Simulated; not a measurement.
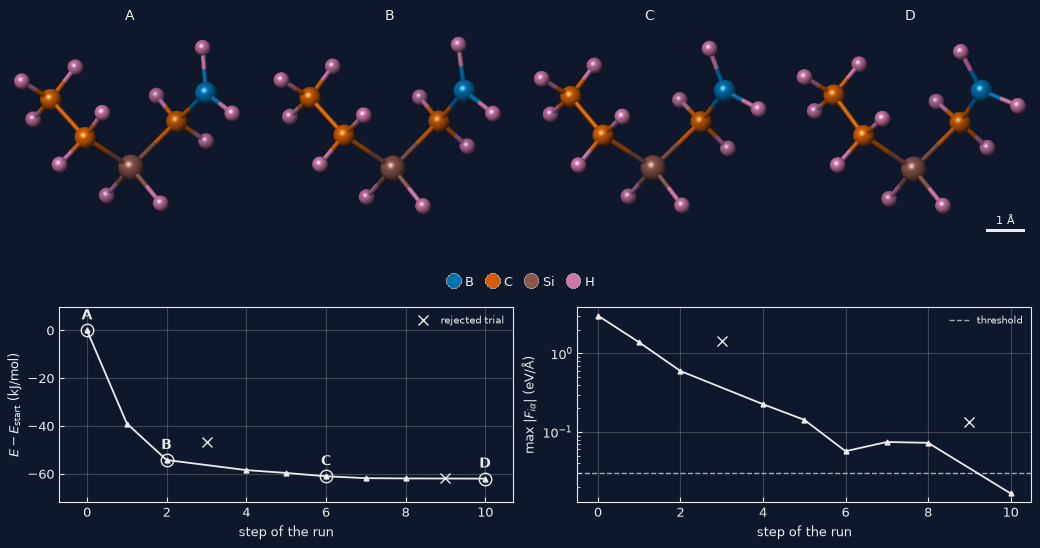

Frames of a relaxation of C3H11BSi (coarse preliminary run), marked on the history of the run. A ball-and-stick model, seen at a tilt.

The start comes from a force field.

All numbers below come from RKS PBE-D4/def2-SVP.

Input
```yaml
crystal:
  periodic: [false, false, false]
  atoms:
    - {symbol: B, position_ang: [0.578200, 1.364700, 1.736100]}
    - {symbol: C, position_ang: [0.410600, 1.594200, 0.151700]}
    - {symbol: Si, position_ang: [0.955600, 0.049100, -0.738600]}
    - {symbol: C, position_ang: [0.011000, -1.419500, -0.246100]}
    - {symbol: C, position_ang: [-1.516600, -1.234600, -0.660500]}
    - {symbol: H, position_ang: [1.580200, 1.214800, 2.220900]}
    - {symbol: H, position_ang: [-0.409100, 1.481400, 2.405100]}
    - {symbol: H, position_ang: [-0.600900, 1.825500, -0.128700]}
    - {symbol: H, position_ang: [1.053300, 2.467600, -0.119500]}
    - {symbol: H, position_ang: [0.898300, 0.254700, -2.154000]}
    - {symbol: H, position_ang: [2.379200, -0.220400, -0.346600]}
    - {symbol: H, position_ang: [0.357300, -2.323400, -0.734900]}
    - {symbol: H, position_ang: [-0.044200, -1.555000, 0.839600]}
    - {symbol: H, position_ang: [-1.977000, -0.345800, -0.087500]}
    - {symbol: H, position_ang: [-2.105700, -2.147400, -0.372300]}
    - {symbol: H, position_ang: [-1.593300, -1.028600, -1.720100]}
basis:
  gaussian: {orbitals: def2-SVP}
hamiltonian: {xc: pbe, dispersion: d4}
relax: {f_tol: 0.03, max_steps: 200}
```

Run as
```bash
dft run in.yaml --threads 4 --pin off --events-out ev --progress --plain --max-ram 10444MiB
```

Question: What happens along the run?

Answer: Over 8 accepted moves (10 points after the start) the energy falls by 62.0 kJ/mol. Largest force component: 3 eV/Å at the start, 0.017 eV/Å at the end. The line search rejected the trial steps at points 3, 9 of the run, counted from 0. H7 moves most after the best rigid fit: 0.63 Å. Largest moves by element: H 0.63 Å, B 0.16 Å, C 0.15 Å, Si 0.10 Å. Some distances before and after: B1–H6 1.123 → 1.220 Å, Si3–C4 1.814 → 1.897 Å, Si3–H10 1.431 → 1.509 Å, B1–C2 1.610 → 1.538 Å. Among the angles between lasting bonds that change: B1–C2–H9 106.9° → 115.8°, Si3–C2–H9 111.3° → 103.4°, C5–C4–H13 102.9° → 110.5°. Among other motions, groups turn about B1–C2 by about 25°. From step 0 to 2: H8 moves most (0.18 Å), energy −54.2 kJ/mol. From step 2 to 6: H7 moves most (0.28 Å), energy −6.80 kJ/mol. From step 6 to 10: H7 moves most (0.25 Å), energy −0.98 kJ/mol.

Run time: the run behind this (16 atoms in its input) needed 20 s (wall time) on 4 threads of Arm Neoverse V1. The host was shared, so the time is rough. The program was a development build.
